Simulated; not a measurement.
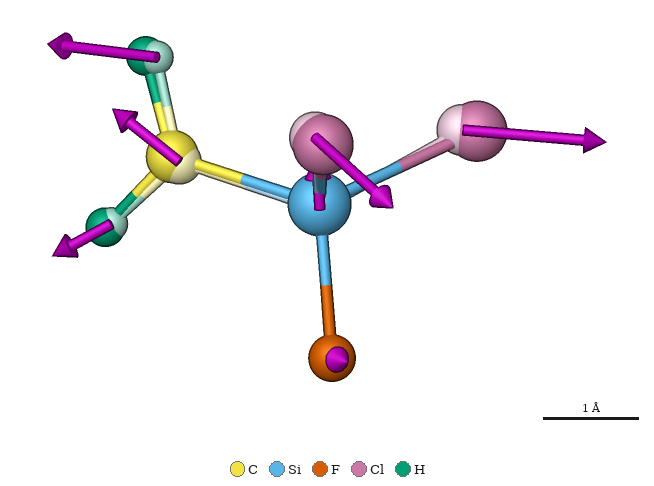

A relaxation of CH2Cl2FSi (multiplicity 2) (coarse preliminary run). The starting structure is drawn faded, the final one solid; purple arrows show the displacements, magnified 10 times. The two geometries are superimposed by the best rigid fit.

The picture is a ball-and-stick view, seen at a tilt.

The start comes from a force field.

All numbers below come from UKS PBE-D4/def2-SVP. Set-up: force threshold 0.03 eV/Å; at most 200 steps.

Q: Describe the change and its energy.

A: A Cl atom moves most after the best rigid fit: 0.15 Å. Largest moves by element: Cl 0.15 Å, H 0.15 Å, C 0.09 Å, Si 0.06 Å, F 0.04 Å. Among the contacts that change: Cl–Si 1.962 → 2.062 Å, C–Si 1.753 → 1.829 Å, F–Si 1.564 → 1.627 Å, C–H 1.051 → 1.103 Å. Among the angles between lasting bonds that change: F–Si–Cl 112.6° → 107.7°, C–Si–Cl 107.1° → 111.5°, C–Si–Cl 107.8° → 111.5°. After 5 accepted moves (6 points after the start) the energy has fallen by 37.3 kJ/mol. Largest force component: 1.9 eV/Å at the start, 0.0029 eV/Å at the end. The line search rejected the trial step at point 5 of the run, counted from 0. The run took roughly 40 core-seconds on a shared host.

Hardware: 4 threads of Intel Xeon Platinum 8124M. The machine was shared, and the program was a development build.
